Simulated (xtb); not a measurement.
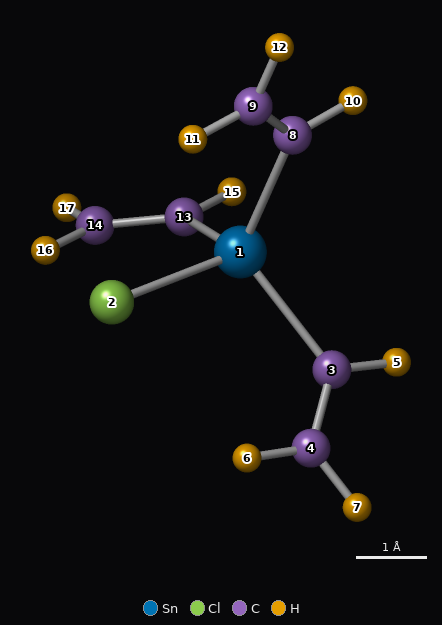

*The structure as given in the input (ball-and-stick view, seen at a tilt; atoms are numbered from 1 in the order of the input). Sticks mark near contacts.*

Bond lengths as drawn: Cl–Sn 2.35 Å, C–C 1.32 Å, C–H 1.08 to 1.09 Å and C–Sn 2.16 Å.

# Run report: C6H9ClSn, frequency calculation (part 1 of 2)

System: C6H9ClSn (SnCl(vinyl)3).
Method: GFN1-xTB (xtb 6.7.1 later snapshot).

The geometry was optimised with GFN1-xTB.

Input (coord):
```
$coord
     -0.001946417908     -0.003269226196     -0.197230715627  sn
      0.045882550306      0.021996412091      4.242472944307  cl
      3.894385392151     -0.566615481208     -1.240283947376  c
      5.708598060837     -0.799032897276      0.458731016753  c
      4.322767407343     -0.654752307660     -3.236798495304  h
      5.347773754601     -0.720665954887      2.468813798256  h
      7.670662901513     -1.083058733807     -0.069541921386  h
     -1.483453905092      3.654031126360     -1.205078349674  c
     -2.143818699343      5.342992747506      0.510509512568  c
     -1.671424962709      4.068391373707     -3.197605575479  h
     -1.981132177274      4.991862736289      2.517247478830  h
     -2.889901470606      7.184833212133      0.000264561657  h
     -2.447970119101     -3.114457625996     -1.158118655477  c
     -3.549529271668     -4.529163294674      0.578842009234  c
     -2.749192463367     -3.485845501268     -3.145241264566  h
     -3.290391128198     -4.211197976945      2.580969043753  h
     -4.781309451483     -6.096048608169      0.092010765008  h
$end
```

File input.inp:
```
$symmetry
   desy=0.3
$end
```

Launch command:
```bash
xtb coord -I input.inp --hess --gfn 1 > out.txt
```

The program's output:
```
* xtb version 6.7.1
   ID    Z sym.   atoms
    1   50 sn     1
    2   17 cl     2
    3    6 c      3, 4, 8, 9, 13, 14
    4    1 h      5-7, 10-12, 15-17

           -------------------------------------------------
          |                Calculation Setup                |
           -------------------------------------------------

          program call               : xtb coord -I input.inp --hess --gfn 1
          coordinate file            : coord
          omp threads                :                     1

           -------------------------------------------------
          |                 G F N 1 - x T B                 |
           -------------------------------------------------

      * Hamiltonian:
        H0-scaling (s, p, d)           1.850000    2.250000    2.000000
        zeta-weighting                 0.000000
      * Dispersion:
        s8                             2.400000
        a1                             0.630000
        a2                             5.000000
        s9                             0.000000
      * Repulsion:
        kExp                           1.500000
        rExp                           1.000000
      * Coulomb:
        alpha                          2.000000
        third order                    atomic
        anisotropic                    false
      * Halogen bond correction:
        rad-scale                      1.300000
        damping                        0.440000

          ...................................................
          :                      SETUP                      :
          :.................................................:
          :  # basis functions                  62          :
          :  # atomic orbitals                  60          :
          :  # shells                           36          :
          :  # electrons                        44          :
          :  # halogen bonds                     0          :
          :  max. iterations                   250          :
          :  Hamiltonian                  GFN1-xTB          :
          :  restarted?                      false          :
          :  GBSA solvation                  false          :
          :  PC potential                    false          :
          :  electronic temp.          300.0000000     K    :
          :  accuracy                    1.0000000          :
          :  -> integral cutoff          0.2500000E+02      :
          :  -> integral neglect         0.1000000E-07      :
          :  -> SCF convergence          0.1000000E-05 Eh   :
          :  -> wf. convergence          0.2000000E-04 e    :
          :  Broyden damping             0.4000000          :
          :  net charge                          0          :
          :  unpaired electrons                  0          :
          ...................................................

 iter      E             dE          RMSdq      gap      omega  full diag
   1    -24.4384116 -0.244384E+02  0.802E+00    4.47       0.0  T
   2    -24.4893249 -0.509132E-01  0.486E+00    4.39       1.0  T
   3    -24.4898308 -0.505897E-03  0.700E-01    4.33       1.0  T
   4    -24.4913244 -0.149364E-02  0.215E-01    4.32       1.0  T
   5    -24.4917893 -0.464934E-03  0.316E-02    4.35       1.0  T
   6    -24.4917964 -0.709186E-05  0.642E-03    4.35       3.8  T
   7    -24.4917966 -0.157433E-06  0.103E-03    4.35      23.5  T
   8    -24.4917966 -0.654981E-08  0.225E-04    4.35     107.9  T
   9    -24.4917966 -0.303334E-09  0.540E-05    4.35     449.5  T
  10    -24.4917966 -0.873968E-12  0.433E-06    4.35    5606.3  T

   *** convergence criteria satisfied after 10 iterations ***

         #    Occupation            Energy/Eh            Energy/eV
      -------------------------------------------------------------
         1        2.0000           -0.9571577             -26.0456
       ...           ...                  ...                  ...
        16        2.0000           -0.4688126             -12.7570
        17        2.0000           -0.4687877             -12.7564
        18        2.0000           -0.4594646             -12.5027
        19        2.0000           -0.4594414             -12.5020
        20        2.0000           -0.4568819             -12.4324
        21        2.0000           -0.4329887             -11.7822
        22        2.0000           -0.4329787             -11.7819 (HOMO)
        23                         -0.2731883              -7.4338 (LUMO)
        24                         -0.2731835              -7.4337
        25                         -0.2499927              -6.8026
        26                         -0.2499524              -6.8016
        27                         -0.1916959              -5.2163
       ...                                ...                  ...
        60                          0.6863757              18.6772
      -------------------------------------------------------------
                  HL-Gap            0.1597904 Eh            4.3481 eV
             Fermi-level           -0.3530835 Eh           -9.6079 eV

 SCC (total)                   0 d,  0 h,  0 min,  0.019 sec
 SCC setup                      ...        0 min,  0.000 sec (  0.724%)
 Dispersion                     ...        0 min,  0.000 sec (  0.288%)
 classical contributions        ...        0 min,  0.000 sec (  0.083%)
 integral evaluation            ...        0 min,  0.004 sec ( 23.559%)
 iterations                     ...        0 min,  0.006 sec ( 33.493%)
 molecular gradient             ...        0 min,  0.008 sec ( 40.733%)
 printout                       ...        0 min,  0.000 sec (  1.028%)

         :::::::::::::::::::::::::::::::::::::::::::::::::::::
         ::                     SUMMARY                     ::
         :::::::::::::::::::::::::::::::::::::::::::::::::::::
         :: total energy             -24.173654665175 Eh    ::
         :: gradient norm              0.000049623002 Eh/a0 ::
         :: HOMO-LUMO gap              4.348117108429 eV    ::
         ::.................................................::
         :: SCC energy               -24.491796601470 Eh    ::
         :: -> electrostatic           0.004479695448 Eh    ::
         :: repulsion energy           0.326350105532 Eh    ::
         :: dispersion energy         -0.008208169237 Eh    ::
         :: halogen bond corr.         0.000000000000 Eh    ::
         :: add. restraining           0.000000000000 Eh    ::
         :: total charge               0.000000000000 e     ::
         :::::::::::::::::::::::::::::::::::::::::::::::::::::

           -------------------------------------------------
          |                Numerical Hessian                |
           -------------------------------------------------
step length          :   0.00500
SCC accuracy         :   0.30000
Hessian scale factor :   1.00000
frozen atoms in %    :   0.00000    0
RMS gradient         :   0.00005
estimated CPU  time      0.03 min

writing file <hessian>, containing the non-mass-weighted Hessian matrix in atomic units (Eₕ/Bohr²).

 projected vibrational frequencies (cm⁻¹)
eigval :       -0.00    -0.00    -0.00     0.00     0.00     0.00
eigval :       30.36    30.53    49.66    69.16    84.26    84.30
eigval :      114.31   114.45   248.35   248.36   253.34   331.43
eigval :      396.27   459.37   459.42   459.43   507.47   507.53
eigval :      905.10   905.62   905.66   954.00   954.03   962.36
eigval :     1005.41  1005.44  1005.93  1210.09  1210.14  1217.22
eigval :     1384.86  1384.87  1385.98  1665.62  1665.67  1666.09
eigval :     3075.69  3075.73  3075.90  3114.53  3114.64  3116.14
eigval :     3140.85  3140.87  3141.07
           -------------------------------------------------
          |                Property Printout                |
           -------------------------------------------------

    * Orbital Energies and Occupations

         #    Occupation            Energy/Eh            Energy/eV
      -------------------------------------------------------------
         1        2.0000           -0.9571576             -26.0456
       ...           ...                  ...                  ...
        10        2.0000           -0.5551263             -15.1058
        11        2.0000           -0.5458479             -14.8533
        12        2.0000           -0.5155930             -14.0300
        13        2.0000           -0.5155719             -14.0294
        14        2.0000           -0.5117546             -13.9256
        15        2.0000           -0.4721200             -12.8470
        16        2.0000           -0.4688125             -12.7570
        17        2.0000           -0.4687877             -12.7564
        18        2.0000           -0.4594645             -12.5027
        19        2.0000           -0.4594413             -12.5020
        20        2.0000           -0.4568818             -12.4324
        21        2.0000           -0.4329887             -11.7822
        22        2.0000           -0.4329787             -11.7819 (HOMO)
        23                         -0.2731883              -7.4338 (LUMO)
        24                         -0.2731834              -7.4337
        25                         -0.2499927              -6.8026
        26                         -0.2499524              -6.8016
        27                         -0.1916959              -5.2163
        28                         -0.1201076              -3.2683
        29                         -0.1199943              -3.2652
        30                         -0.1102415              -2.9998
        31                         -0.1016158              -2.7651
        32                         -0.1014686              -2.7611
        33                         -0.0937471              -2.5510
       ...                                ...                  ...
        60                          0.6863758              18.6772
      -------------------------------------------------------------
                  HL-Gap            0.1597904 Eh            4.3481 eV
             Fermi-level           -0.3530835 Eh           -9.6079 eV

  Mulliken/CM5 charges         n(s)   n(p)   n(d)
     1      0.25741  0.26766   1.912  1.626  0.204
     2     -0.23333 -0.24163   1.940  5.301 -0.007
     3     -0.07110 -0.13288   1.105  2.966  0.000
     4     -0.03875 -0.14041   1.059  2.979  0.000
     5      0.03029  0.08616   0.970  0.000  0.000
     6      0.03617  0.09082   0.964  0.000  0.000
     7      0.03534  0.08759   0.965  0.000  0.000
     8     -0.07108 -0.13285   1.105  2.966  0.000
     9     -0.03875 -0.14041   1.059  2.979  0.000
    10      0.03030  0.08617   0.970  0.000  0.000
    11      0.03617  0.09083   0.964  0.000  0.000
    12      0.03534  0.08760   0.965  0.000  0.000
    13     -0.07108 -0.13285   1.105  2.966  0.000
    14     -0.03874 -0.14040   1.059  2.979  0.000
    15      0.03030  0.08617   0.970  0.000  0.000
    16      0.03617  0.09083   0.964  0.000  0.000
    17      0.03534  0.08760   0.965  0.000  0.000

Wiberg/Mayer (AO) data.
largest (>0.10) Wiberg bond orders for each atom

 ---------------------------------------------------------------------------
     #   Z sym  total        # sym  WBO       # sym  WBO       # sym  WBO
```

Timing: the xtb run behind this (17 atoms in its input) took 1.7 s on one thread of Arm Neoverse V1. The host was shared with other jobs, which can slow a run.
